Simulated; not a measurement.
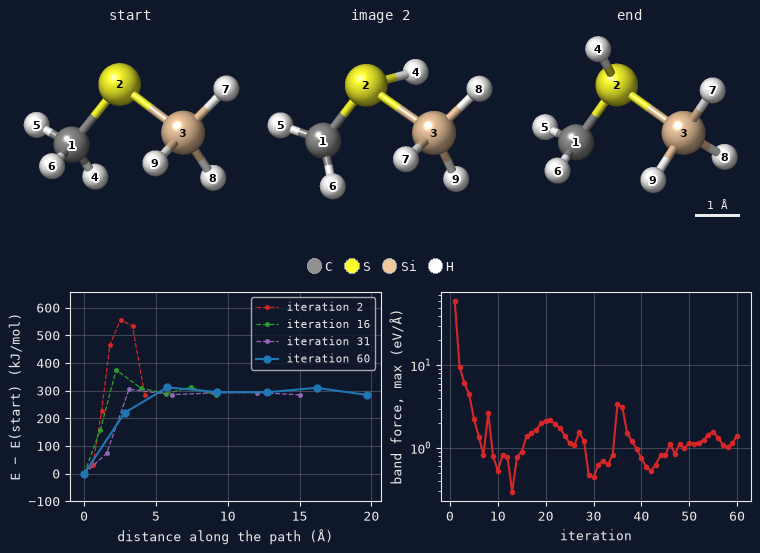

A search for the minimum-energy path of CH₆SSi by the nudged elastic band. Images are numbered from 0 (start) to 6 (end). The plot follows the band through its iterations. Style: ball-and-stick. Shown at a tilt.

Theory: RKS PBE/cc-pVDZ. Run with 5 movable images; climbing image; force threshold 0.03 eV/Å; iteration limit 60; starting path through a guess of the saddle point.

> Did the band converge, and can the barrier be trusted?

The result isn't final. The band hadn't converged when the run stopped after 60 iterations. The largest component of the band force went from 60 to 1.4 eV/Å. The barrier read from it is provisional: over the last two iterations the highest image moved from 328.7 kJ/mol to 312.3 kJ/mol. The first iteration put the highest image at 1880.6 kJ/mol. Forward barrier 312.3 kJ/mol, backward barrier 27.2 kJ/mol, with image 2 at the top; the reaction energy is +285.1 kJ/mol.

The run took roughly 9 core-minutes on a shared host.
